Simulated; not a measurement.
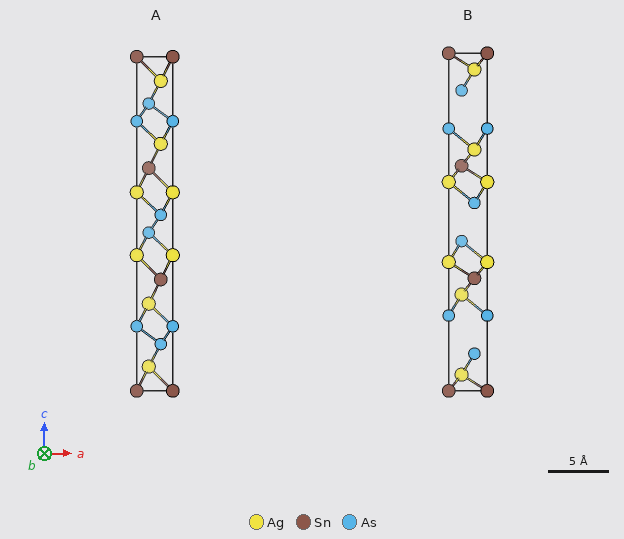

Two geometries of a crystal of Ag$_{2}$SnAs$_{2}$ (built on the Y2GeI2-166 type type), drawn at one scale. One is the start of a relaxation, the other its converged end. A ball-and-stick model of the conventional cell (3 times the calculation's cell), seen along the b axis. Lengths and directions refer to the drawn axes.

Computed with an electronic-structure code, DFT, PBEsol, plane waves, PAW. Settings: plane-wave cutoff 420 eV; k-point mesh 6 × 6 × 6; occupations fermi dirac; smearing width 0.03 eV; no spin polarisation; cell and atoms relaxed; force threshold 0.01 eV/Å; at most 120 steps.

Which geometry has the lower energy?

Structure A is the relaxed one. The energy falls by 636 meV per atom in 11 accepted moves (12 points after the start). Largest force component: 2.9 eV/Å at the start, 0.003 eV/Å at the end. The pressure goes from 3.54 to −0.02 GPa. At 1 point the geometry stayed and the basis and grid were re-selected for the new cell (energy shift of 0.6 meV per atom at most each time). The largest moves relative to the cell, 0.85 Å, are those of As atoms. By element the largest moves are As 0.85 Å, Ag 0.69 Å. Sn stays in place. The volume changes by −13.3 %, with a = b 3.764 → 3.524 Å (−6.4 %), c 28.598 → 28.305 Å (−1.0 %). Among the contacts that change: As–As 3.892 → 2.528 Å, Ag–Sn 2.572 → 2.891 Å, Ag–As 2.807 → 2.793 Å. New bonds form, among them: As–As (3.89 → 2.53 Å). Among the angles between lasting bonds that change: Ag–Sn–Ag 94.1° → 75.1°, Sn–Ag–Sn 94.1° → 75.1°, Ag–Sn–Ag 85.9° → 104.9°. The space group stays R-3m (No. 166).

Run time: the PBEsol relaxation behind this (5 atoms in its input) took 67 s (wall time) on 2 threads of Arm Neoverse V1, with a peak memory of 0.49 GiB. Launch command: `dft run input.yaml --threads 2 --pin off --max-ram 2211MiB --backend cpu --events-out ev --progress --plain --runs-dir out`. The host was shared with other jobs. The program was a development build.
